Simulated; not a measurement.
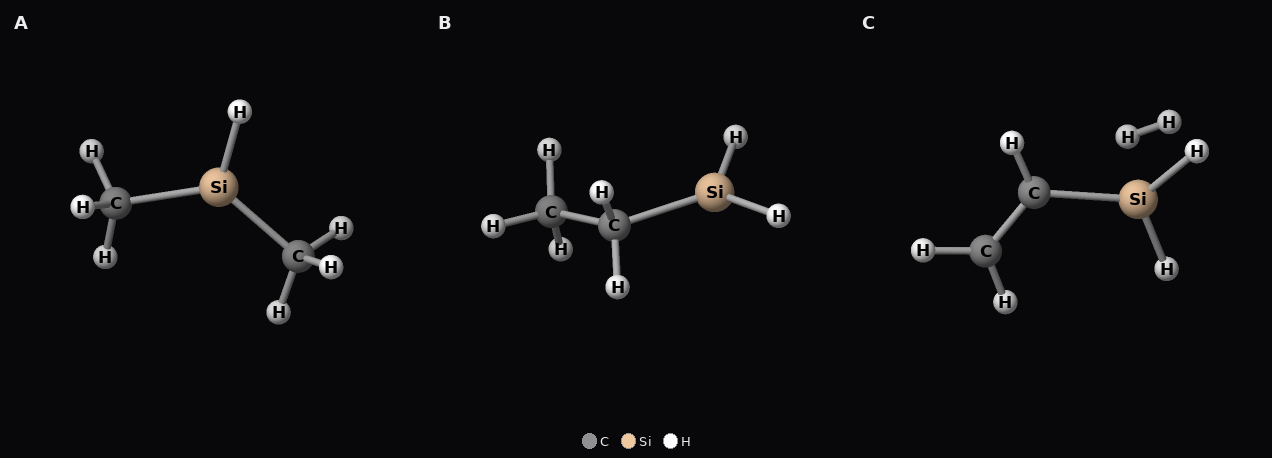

3 stationary structures of one formula. Charge +1, singlet. Geometries: PBE-D4/def2-SVP. Electronic energies: PBE-D4/def2-SVP, without zero-point energy. No frequency run is at hand to confirm each as a minimum. Each is one conformer, not always the lowest.

Rank them by energy, lowest first.

A is lowest; B lies 22.4 kcal/mol above it, C lies 47.9 kcal/mol above it.

Timing: 3 timed runs behind this (inputs of 10 atoms) took 22 to 61 s of wall time each, on 2 threads of Arm Neoverse V1. The hosts were shared, so the times are rough. The program was a development build.
